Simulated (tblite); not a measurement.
# Geometry relaxation of Ga24N24H12 (part 1 of 3)

System: Ga24N24H12 ((6,0) GaN nanotube piece).
Method: GFN2-xTB geometry optimisation, gas phase (tblite 0.8.0).

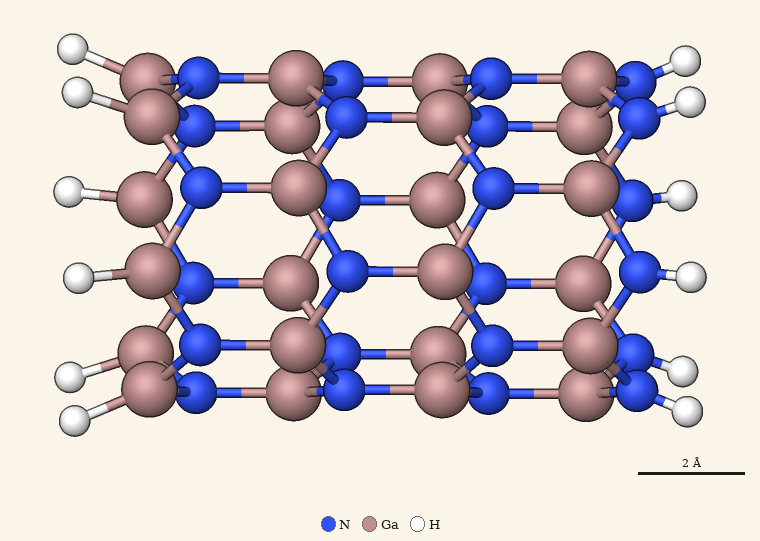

Figure 1. The structure as given in the input (ball-and-stick view, seen on its broad side). Sticks mark near contacts. Bond lengths as drawn: Ga–H 1.54 to 1.55 Å, Ga–N 1.82 to 1.85 Å and H–N 1.04 Å.

Input
```
{"job": {"kind": "relax", "xc": "GFN2-xTB", "basis": "xTB"}, "charge": 0, "multiplicity": 1}
N      2.649100     1.524800    -1.894200
Ga     2.641000     1.529200    -3.745500
N      1.531800     2.641900    -4.660600
N     -0.000700     3.057700    -1.898800
Ga    -0.001000     3.052100    -3.735200
N     -1.529900     2.643700    -4.664200
N     -2.644100     1.528300    -1.895900
Ga    -2.640800     1.529300    -3.737100
N     -3.050600    -0.002100    -4.662000
N     -2.647000    -1.527400    -1.891000
Ga    -2.646300    -1.527800    -3.740700
N     -1.529100    -2.646200    -4.661600
N     -0.003400    -3.052600    -1.887600
Ga     0.002200    -3.053900    -3.741300
N      1.524400    -2.639100    -4.661400
N      2.642300    -1.526000    -1.886300
Ga     2.644600    -1.524700    -3.737700
N      3.052200    -0.003400    -4.662600
Ga     3.052700     0.001800    -0.967100
N      2.647000     1.527500     3.648100
Ga     2.641900     1.530400     1.800900
N      1.525700     2.645700     0.876200
Ga     1.530000     2.648800    -0.963000
N     -0.004200     3.049000     3.643900
Ga     0.000500     3.055900     1.800300
N     -1.532700     2.643300     0.878900
Ga    -1.525900     2.646500    -0.970300
N     -2.644800     1.527200     3.646600
Ga    -2.643600     1.527000     1.797400
N     -3.052200     0.000400     0.879800
Ga    -3.049700     0.000600    -0.970700
N     -2.646100    -1.525300     3.645600
Ga    -2.645200    -1.526500     1.797500
N     -1.524500    -2.645500     0.880100
Ga    -1.525400    -2.642400    -0.972900
N      0.000500    -3.051100     3.642500
Ga    -0.000800    -3.053200     1.795300
N      1.527500    -2.641700     0.873800
Ga     1.527700    -2.648100    -0.969700
N      2.639400    -1.523200     3.646600
Ga     2.644100    -1.528900     1.803200
N      3.059200    -0.005600     0.880100
Ga     3.058200     0.001000     4.564800
Ga     1.529200     2.643700     4.566600
Ga    -1.530300     2.645900     4.570800
Ga    -3.055200     0.001600     4.565000
Ga    -1.524200    -2.644100     4.567800
Ga     1.526300    -2.641600     4.570700
H      1.738900     3.009500    -5.612200
H     -1.735400     3.009800    -5.610400
H     -3.475500    -0.007300    -5.609300
H     -1.730700    -3.007800    -5.612700
H      1.736900    -3.009500    -5.612300
H      3.471200    -0.001600    -5.615400
H      3.682000    -0.000900     5.986900
H      1.840100     3.191100     5.986000
H     -1.834000     3.182400     5.983500
H     -3.678600     0.007600     5.984700
H     -1.840500    -3.188800     5.989400
H      1.839700    -3.186100     5.984400
```

The first line tells a small driver script what to run in tblite; the rest is the geometry in Å.

Launch command:
```bash
OMP_NUM_THREADS=8 python <driver script> task.json out
```

Output
```
step      E/eV     max force
  0   -2867.84154    1.425
  1   -2868.13911    0.664
  2   -2868.46741    1.086
  3   -2869.03090    1.310
  4   -2869.32386    0.741
  5   -2869.44499    0.413
  6   -2869.52329    0.409
  7   -2869.56659    0.404
  8   -2869.65860    0.567
  9   -2869.76365    0.722
 10   -2869.84769    0.530
 11   -2869.87890    0.224
 12   -2869.88665    0.142
 13   -2869.89422    0.115
 14   -2869.90430    0.171
 15   -2869.91731    0.223
 16   -2869.93223    0.192
 17   -2869.94511    0.151
 18   -2869.95389    0.151
 19   -2869.96026    0.141
 20   -2869.96599    0.129
 21   -2869.97141    0.102
 22   -2869.97545    0.091
 23   -2869.97790    0.092
 24   -2869.97967    0.079
 25   -2869.98134    0.059
 26   -2869.98277    0.049
 27   -2869.98377    0.040
 28   -2869.98447    0.038
 29   -2869.98514    0.039
 30   -2869.98593    0.044
 31   -2869.98680    0.050
 32   -2869.98768    0.044
 33   -2869.98855    0.046
 34   -2869.98952    0.046
 35   -2869.99069    0.072
 36   -2869.99190    0.067
 37   -2869.99293    0.048
 38   -2869.99378    0.048
 39   -2869.99480    0.056
 40   -2869.99621    0.088
 41   -2869.99784    0.085
 42   -2869.99898    0.044
 43   -2869.99945    0.020
 44   -2869.99962    0.019
```

The GFN2-xTB geometry optimisation behind this (60 atoms in its input) took 10 s on 8 threads of Arm Neoverse V1, with a peak memory of 0.16 GiB. The host was shared with other jobs, which can slow a run.
